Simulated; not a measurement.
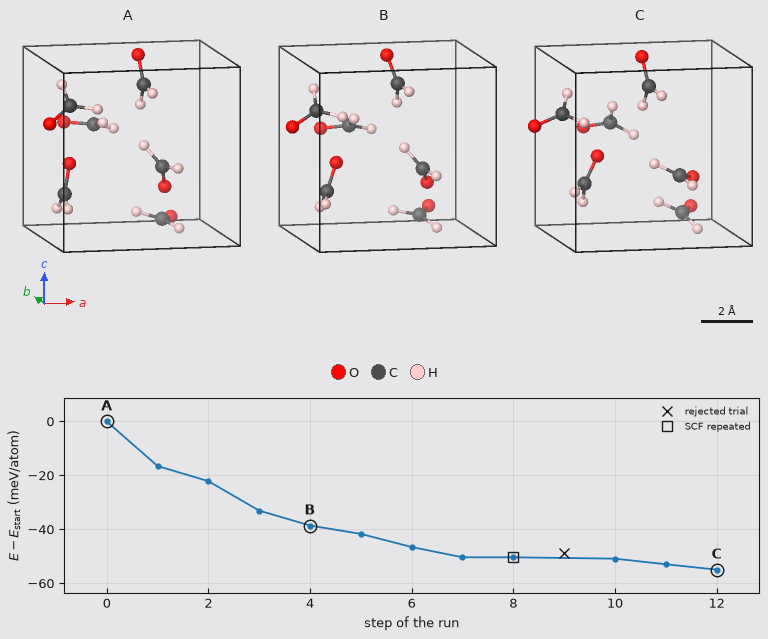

Frames of a relaxation of an amorphous cell of composition H$_{2}$CO, marked on the history of the run. The picture is a ball-and-stick view of the cell of the calculation, seen slightly off an axis.

The cell holds 6 H2CO. The run prepares the start of a later molecular dynamics calculation, from a guessed geometry.

These are results of DFT r2SCAN, scalar-relativistic, plane waves, PAW, not measurements. Set-up: plane-wave cutoff 500 eV; k-point mesh 1 × 1 × 1; occupations fermi dirac; smearing width 0.05 eV; no spin polarisation; atoms relaxed in a fixed cell; force threshold 0.3 eV/Å; at most 15 steps.

### What happens along the run?

Over 10 accepted moves (12 points after the start) the energy falls by 54.9 meV per atom. The largest force component goes from 1.7 to 0.3 eV/Å. The line search rejected the trial step at point 9 of the run, counted from 0. 1 step only repeated the SCF at the same geometry. The forces were under the threshold at step 7 (counted from 0), but the run went on from there. The atom that moves furthest is an O atom (1.29 Å along [−3 3 −1]). By element the largest moves are O 1.29 Å, H 1.16 Å, C 0.88 Å. The lattice vectors keep their values. Some distances before and after: C–O 1.220 → 1.205 Å, C–H 1.104 → 1.118 Å. From step 0 to 4: an O atom moves most (0.66 Å), energy −38.6 meV per atom. From step 4 to 12: an H atom moves most (0.70 Å), energy −16.4 meV per atom.

```tsv
step	E − E(0), meV/atom	largest force component, eV/Å	note
0	0.00	1.7135	
1	-16.52	1.1548	
2	-22.14	1.5255	
3	-33.05	0.9432	
4	-38.58	0.7338	
5	-41.68	0.9043	
6	-46.54	0.6428	
7	-50.36	0.2530	
8	-50.36	0.2527	same geometry, SCF repeated
9	-48.67	1.2812	rejected
10	-50.86	0.4510	
11	-52.93	0.3596	
12	-54.93	0.2975
```

Limits of the set-up: the program's low-accuracy preset was used; the periodic images lie only 7.2 Å apart, so the values are limited by the cell's size.

Time and hardware: the r2SCAN relaxation behind this (24 atoms in its input) took 3 min of wall time on one thread of Arm Neoverse V2. The command was `dft run input.yaml --threads 1 --pin off --max-ram 3072MiB --backend cpu --events-out ev --progress --plain --runs-dir out`. The host was shared, so the time is rough. The program was a development build.
